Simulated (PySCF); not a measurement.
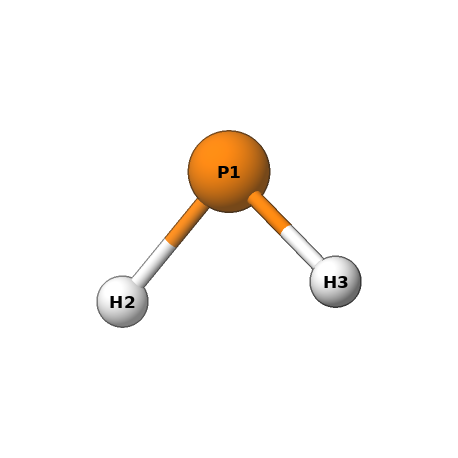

State: neutral, doublet. Computed geometry: GFN2-xTB optimisation. No frequency run is at hand to confirm it as a minimum. Method: UKS B3LYP, pcH-1 on H P, non-relativistic (PySCF 2.14.0). Fermi-contact and spin-dipolar terms alone, no spin-orbit part.

Which nucleus has the largest dipolar (anisotropic) hyperfine coupling?

Answer. 31P at P1: principal values −336.5, −316.2, 652.7 MHz.

List the isotropic and dipolar parts for the nuclei with the largest dipolar parts, one of each equivalent set.

```json
{"atom": "P1", "isotope": "31P", "a_iso (MHz)": "139.4", "dipolar part (MHz)": "−336.5, −316.2, 652.7"}
{"atom": "H2", "isotope": "1H", "a_iso (MHz)": "−39.0", "dipolar part (MHz)": "−18.7, 3.3, 15.3"}
```

The geometry is semi-empirical. Around P such bond lengths and angles can be off by a tenth of an ångström or more and by several degrees, and values that hang on the shape move with them.

Cost: the PySCF run behind this (3 atoms in its input) took 1.8 s (wall time) on one thread (processor not recorded).
